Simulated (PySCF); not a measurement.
## Run report: C₅H₇F, geometry relaxation

System: C₅H₇F, SMILES C=CCC(=C)F.
Method: PBE0-D3(BJ)/def2-SVP geometry optimisation, gas phase (PySCF 2.14.0).

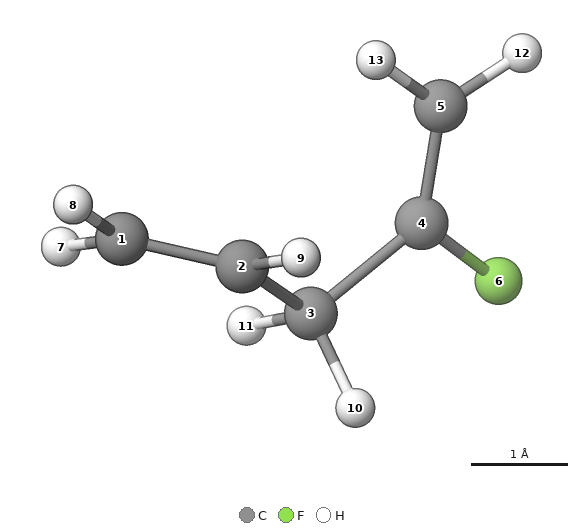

**Figure 1.** The input geometry (ball-and-stick view, seen at a tilt; atoms are numbered from 1 in the order of the input).

## The input
```
{"job": {"xc": "PBE0", "basis": "def2-SVP", "d3": "d3bj", "grid": 1, "shake": 0.01, "kind": "geom"}, "charge": 0, "multiplicity": 1}
C     -1.728780     1.131770    -0.372120
C     -0.820770     0.633520     0.394720
C     -0.388890    -0.790220     0.328500
C      1.117570    -0.925630     0.000300
C      1.906730    -0.025180    -0.485830
F      1.539320    -2.178610     0.237310
H     -2.246560     0.570760    -1.126090
H     -2.035600     2.192430    -0.297500
H     -0.321200     1.249950     1.162490
H     -0.536730    -1.269720     1.318680
H     -0.963290    -1.343580    -0.394980
H      2.944540    -0.250760    -0.672650
H      1.539480     0.988390    -0.686890
```

The first line tells a small driver script what to run in PySCF; the rest is the geometry in Å.

Run on 1 CPU thread, shared host.

Launched with:
```bash
OMP_NUM_THREADS=1 python <driver script> task.json out
```

## Log
```
step   0  E = -293.98679017  max force = 0.057420
step   1  E = -293.99331088  max force = 0.007666
step   2  E = -293.99349995  max force = 0.004664
step   3  E = -293.99373909  max force = 0.002839
step   4  E = -293.99382944  max force = 0.001318
step   5  E = -293.99388867  max force = 0.001103
step   6  E = -293.99394281  max force = 0.000687
step   7  E = -293.99396438  max force = 0.000655
step   8  E = -293.99397056  max force = 0.000213
optimisation converged
```

## Trajectory as extended XYZ (Å, eV, eV/Å), 9 frames, from step=0 to step=8
```
13
Properties=species:S:1:pos:R:3:forces:R:3 step=0 energy=-7999.78803
C    -1.7288    1.1318   -0.3721   -1.9980   2.4761  -1.2169
C    -0.8208    0.6335    0.3947    1.9380  -1.1806   1.8051
C    -0.3889   -0.7902    0.3285    1.9517   0.3673   0.7541
C     1.1176   -0.9256    0.0003   -2.9526  -1.9112   1.0463
C     1.9067   -0.0252   -0.4858    1.1432   1.9947  -0.7426
F     1.5393   -2.1786    0.2373    0.0959   0.1596  -0.0016
H    -2.2466    0.5708   -1.1261   -0.2969  -0.5668  -0.5497
H    -2.0356    2.1924   -0.2975    0.1322  -0.3766   0.0253
H    -0.3212    1.2499    1.1625   -0.1225  -0.0966  -0.2142
H    -0.5367   -1.2697    1.3187    0.0340  -0.0250  -0.2170
H    -0.9633   -1.3436   -0.3950   -0.4401  -0.4956  -0.5837
H     2.9445   -0.2508   -0.6726    0.4607  -0.0876  -0.1382
H     1.5395    0.9884   -0.6869    0.0545  -0.2577   0.0332
13
Properties=species:S:1:pos:R:3:forces:R:3 step=1 energy=-7999.96547
C    -1.7945    1.1190   -0.4803    0.1941  -0.3339   0.1682
C    -0.8624    0.6023    0.3283   -0.1929   0.2521  -0.1826
C    -0.3496   -0.7994    0.2928   -0.1130  -0.2107  -0.1000
C     1.1367   -0.9008    0.1272    0.1442   0.3942  -0.1197
C     1.9541    0.0163   -0.3951   -0.1312  -0.3292   0.0406
F     1.6347   -2.0576    0.5755   -0.0990  -0.1009  -0.0160
H    -2.2710    0.5202   -1.2640    0.0347   0.0208  -0.0156
H    -2.1297    2.1491   -0.3654   -0.0322   0.1204  -0.0096
H    -0.4245    1.2463    1.1000    0.0356  -0.0081   0.0255
H    -0.6029   -1.3045    1.2414    0.0378  -0.0241   0.0438
H    -0.8628   -1.3842   -0.4998    0.1422   0.0986   0.1250
H     3.0239   -0.1866   -0.4770   -0.0305   0.0567   0.0246
H     1.5431    0.9467   -0.7823    0.0103   0.0642   0.0158
13
Properties=species:S:1:pos:R:3:forces:R:3 step=2 energy=-7999.97061
C    -1.7914    1.0937   -0.4764    0.0278   0.1957   0.0886
C    -0.8581    0.6284    0.3545   -0.1585  -0.1186  -0.2398
C    -0.3565   -0.7779    0.3032    0.0833   0.0325   0.1354
C     1.1219   -0.8897    0.1100    0.1185   0.0017  -0.0182
C     1.9634    0.0088   -0.3958   -0.1296   0.0356   0.0213
F     1.5823   -2.0812    0.5070    0.0265  -0.1345  -0.0027
H    -2.2273    0.4619   -1.2573   -0.0014   0.0124   0.0165
H    -2.1546    2.1222   -0.4032   -0.0155   0.0015  -0.0298
H    -0.4236    1.2823    1.1210   -0.0234  -0.0388  -0.0145
H    -0.5957   -1.2983    1.2487    0.0459   0.0051   0.0046
H    -0.8746   -1.3457   -0.4904    0.0250   0.0140   0.0254
H     3.0281   -0.2101   -0.4880   -0.0130  -0.0201   0.0116
H     1.5812    0.9724   -0.7318    0.0143   0.0137   0.0016
13
Properties=species:S:1:pos:R:3:forces:R:3 step=3 energy=-7999.97712
C    -1.7935    1.1104   -0.4833   -0.0329   0.0533  -0.1082
C    -0.8672    0.6165    0.3351    0.1113  -0.0218   0.1460
C    -0.3522   -0.7884    0.3151   -0.0600   0.1228   0.0320
C     1.1238   -0.8963    0.1138   -0.0196  -0.1111  -0.0210
C     1.9535    0.0075   -0.3943    0.0350   0.1448   0.0400
F     1.5810   -2.0981    0.4898    0.0387  -0.0102  -0.0199
H    -2.2382    0.4941   -1.2709   -0.0523   0.0051  -0.0070
H    -2.1347    2.1484   -0.4060    0.0316  -0.0893   0.0008
H    -0.4251    1.2685    1.0983   -0.0151   0.0034   0.0269
H    -0.5782   -1.2989    1.2698   -0.0115   0.0617  -0.0128
H    -0.8614   -1.3710   -0.4678   -0.0587  -0.0958  -0.0561
H     3.0179   -0.2053   -0.4920    0.0235  -0.0250  -0.0185
H     1.5695    0.9796   -0.7062    0.0100  -0.0380  -0.0023
13
Properties=species:S:1:pos:R:3:forces:R:3 step=4 energy=-7999.97958
C    -1.7877    1.1082   -0.4898   -0.0146   0.0438  -0.0168
C    -0.8626    0.6192    0.3351    0.0321  -0.0445   0.0080
C    -0.3535   -0.7865    0.3164    0.0073  -0.0012   0.0117
C     1.1245   -0.9025    0.1123   -0.0678  -0.0102  -0.0338
C     1.9522    0.0103   -0.3857    0.0632   0.0024   0.0438
F     1.5837   -2.1086    0.4731   -0.0179   0.0443  -0.0312
H    -2.2495    0.4945   -1.2702    0.0215  -0.0201   0.0062
H    -2.1233    2.1457   -0.4145   -0.0058   0.0038   0.0052
H    -0.4220    1.2730    1.0979   -0.0109   0.0059   0.0001
H    -0.5816   -1.2894    1.2735   -0.0067   0.0204   0.0158
H    -0.8687   -1.3726   -0.4638   -0.0138  -0.0378   0.0033
H     3.0148   -0.2094   -0.4949    0.0126   0.0089  -0.0085
H     1.5690    0.9848   -0.6880    0.0008  -0.0156  -0.0038
13
Properties=species:S:1:pos:R:3:forces:R:3 step=5 energy=-7999.98119
C    -1.7885    1.1105   -0.4945    0.0137  -0.0567   0.0192
C    -0.8640    0.6241    0.3339   -0.0177   0.0218  -0.0392
C    -0.3576   -0.7816    0.3187    0.0465  -0.0001  -0.0495
C     1.1201   -0.9020    0.1045   -0.0094  -0.0178  -0.0136
C     1.9635    0.0075   -0.3754   -0.0302  -0.0072   0.0196
F     1.5696   -2.1178    0.4428   -0.0205  -0.0161  -0.0041
H    -2.2482    0.4859   -1.2678    0.0164   0.0083  -0.0081
H    -2.1292    2.1454   -0.4247   -0.0081   0.0414   0.0044
H    -0.4254    1.2803    1.0957   -0.0010   0.0022  -0.0013
H    -0.5819   -1.2752    1.2811    0.0142  -0.0048   0.0236
H    -0.8798   -1.3749   -0.4542    0.0217   0.0080   0.0407
H     3.0230   -0.2253   -0.4940   -0.0190  -0.0012   0.0147
H     1.5937    0.9901   -0.6646   -0.0064   0.0222  -0.0063
13
Properties=species:S:1:pos:R:3:forces:R:3 step=6 energy=-7999.98267
C    -1.7794    1.1112   -0.5047    0.0061  -0.0290   0.0089
C    -0.8595    0.6292    0.3309   -0.0324   0.0149  -0.0334
C    -0.3602   -0.7788    0.3261    0.0294  -0.0153  -0.0278
C     1.1125   -0.9089    0.0980    0.0046  -0.0034  -0.0083
C     1.9592    0.0068   -0.3632    0.0060  -0.0215   0.0073
F     1.5516   -2.1372    0.4041   -0.0039   0.0027  -0.0005
H    -2.2326    0.4811   -1.2772   -0.0006   0.0121  -0.0029
H    -2.1204    2.1473   -0.4439    0.0034   0.0219  -0.0031
H    -0.4211    1.2897    1.0891   -0.0074  -0.0055   0.0019
H    -0.5761   -1.2606    1.2967    0.0044  -0.0056   0.0150
H    -0.8903   -1.3805   -0.4345    0.0049   0.0163   0.0353
H     3.0160   -0.2314   -0.4926   -0.0098   0.0029   0.0084
H     1.5955    0.9990   -0.6274   -0.0046   0.0094  -0.0010
13
Properties=species:S:1:pos:R:3:forces:R:3 step=7 energy=-7999.98325
C    -1.7773    1.1116   -0.5184   -0.0056   0.0337  -0.0080
C    -0.8619    0.6305    0.3222   -0.0017  -0.0084  -0.0023
C    -0.3616   -0.7775    0.3327   -0.0043   0.0055  -0.0127
C     1.1082   -0.9132    0.0947    0.0116  -0.0160   0.0057
C     1.9619    0.0031   -0.3509   -0.0060   0.0188  -0.0038
F     1.5376   -2.1498    0.3794    0.0081  -0.0100   0.0069
H    -2.2340    0.4879   -1.2938    0.0119  -0.0182   0.0106
H    -2.1085    2.1519   -0.4616    0.0011  -0.0030  -0.0030
H    -0.4258    1.2954    1.0779   -0.0077   0.0016  -0.0003
H    -0.5689   -1.2454    1.3128    0.0023   0.0021  -0.0015
H    -0.8976   -1.3910   -0.4126   -0.0083   0.0019   0.0051
H     3.0169   -0.2397   -0.4836   -0.0006  -0.0058   0.0031
H     1.6061    1.0030   -0.5974   -0.0007  -0.0021   0.0002
13
Properties=species:S:1:pos:R:3:forces:R:3 step=8 energy=-7999.98342
C    -1.7738    1.1129   -0.5247    0.0019  -0.0017  -0.0110
C    -0.8617    0.6326    0.3198    0.0083   0.0052   0.0099
C    -0.3629   -0.7762    0.3339   -0.0034  -0.0054   0.0067
C     1.1070   -0.9155    0.0960   -0.0058   0.0080   0.0038
C     1.9609    0.0024   -0.3460    0.0046  -0.0009  -0.0029
F     1.5352   -2.1532    0.3784   -0.0025   0.0063   0.0035
H    -2.2257    0.4818   -1.2968   -0.0036   0.0029  -0.0057
H    -2.1055    2.1534   -0.4745    0.0007  -0.0106  -0.0007
H    -0.4280    1.2986    1.0760    0.0002   0.0010   0.0005
H    -0.5702   -1.2404    1.3157    0.0004   0.0011  -0.0014
H    -0.9015   -1.3912   -0.4081   -0.0056  -0.0011  -0.0033
H     3.0158   -0.2413   -0.4780    0.0042   0.0001   0.0001
H     1.6056    1.0030   -0.5902    0.0005  -0.0050   0.0003
```

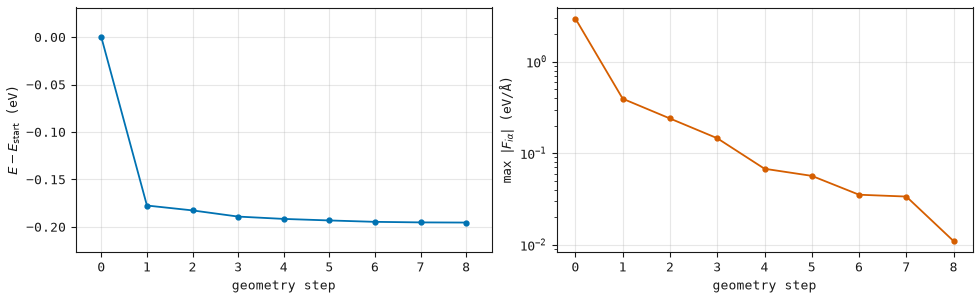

**Figure 2.** Progress of the relaxation, step by step (steps are counted from 0).

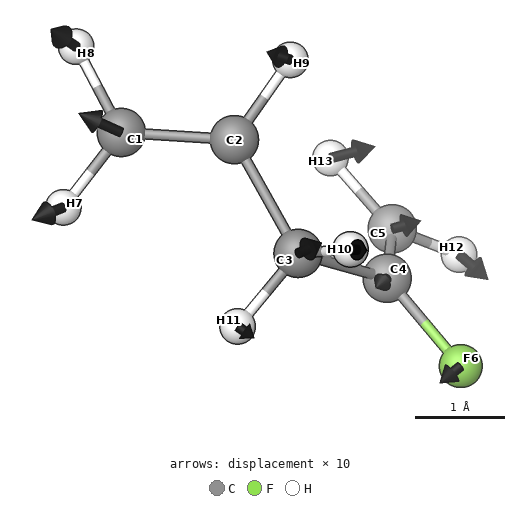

**Figure 3.** The starting structure with the displacements as black arrows, magnified 10 times (ball-and-stick view, seen at a tilt). The two geometries are laid on each other by the best rigid fit. The largest move after the best rigid fit is that of C1, 0.056 Å. By element the largest moves are C 0.056 Å, H 0.055 Å, F 0.032 Å. Among the contacts that change: C3–C4 1.548 → 1.495 Å, C1–C2 1.289 → 1.333 Å, C3–H11 1.077 → 1.104 Å, C1–H7 1.073 → 1.095 Å. Among the angles that change: H7–C1–H8 114.5° → 117.1°, C2–C3–C4 112.0° → 114.5°, C2–C1–H7 123.8° → 121.4°. After 8 geometry steps the energy has fallen by 0.195 eV. Largest force component: 3 eV/Å at the start, 0.011 eV/Å at the end. (Atoms are counted from 1 in the order of the input.)

## Key numbers

| quantity | value |
| --- | --- |
| outcome | converged |
| total energy | −293.993971 hartree |
| dipole moment | 1.35 D |
| point group | C1 |
| wall time | 46 s |
| peak memory | 0.52 GiB |

Hardware: one thread of Arm Neoverse V1. The machine was shared with other jobs.
